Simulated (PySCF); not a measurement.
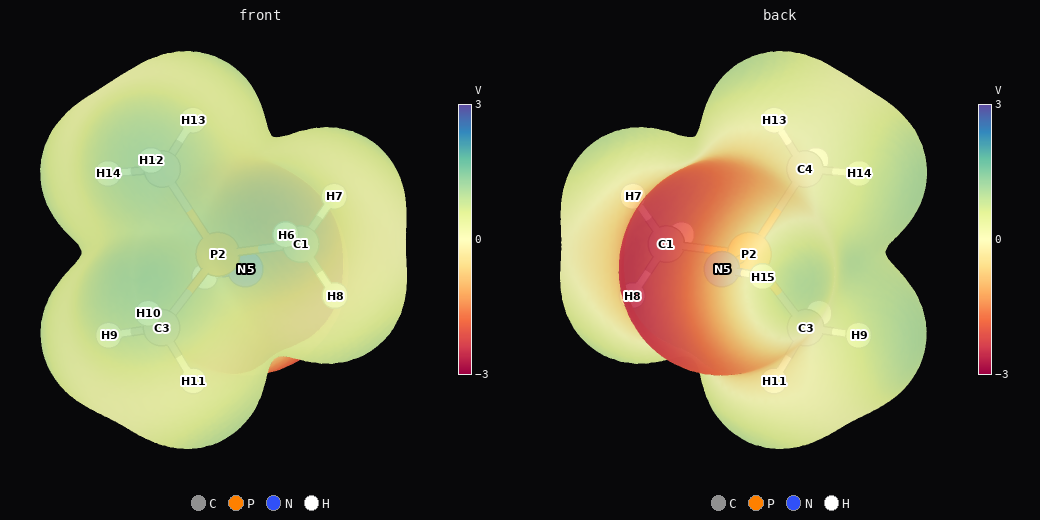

*C3H10NP. The molecular electrostatic potential painted on the density surface at 0.002 e/bohr³, seen from the front and from behind; red is negative and blue positive.*

Geometry: PBE0-D3(BJ)/def2-TZVP.

Method: PBE0/pcSseg-2, SCF density, gas phase, non-relativistic in PySCF.

```xyz
15

C    -0.8412    0.9101   -1.1912
P    -0.2202    0.1900    0.3367
C    -0.4017   -1.6070    0.1086
C     1.5846    0.4126    0.2527
N    -0.9841    0.8576    1.5183
H    -0.3606    0.4704   -2.0663
H    -0.6568    1.9847   -1.1707
H    -1.9180    0.7452   -1.2393
H    -0.0014   -2.1194    0.9860
H     0.1218   -1.9661   -0.7803
H    -1.4639   -1.8429    0.0271
H     2.0110    0.0040   -0.6662
H     1.8069    1.4791    0.3164
H     2.0459   -0.0849    1.1086
H    -0.7460    0.5467    2.4505
```

### Which sites attract a positive test charge, and which a negative one?

A positive charge is drawn to the negative regions and a negative charge to the positive ones. The most negative region (about −2.5 V) lies over N5, the most positive (about +1.2 V) over H6, H10 and H12. N5 is a likely acceptor of a hydrogen bond.

Run time: the PBE0/pcSseg-2 NMR shielding run behind this (15 atoms in its input) took 81 s of wall time on 2 threads of Intel Xeon at 2.7 GHz, with a peak memory of 2.4 GiB. The host was shared with other jobs.
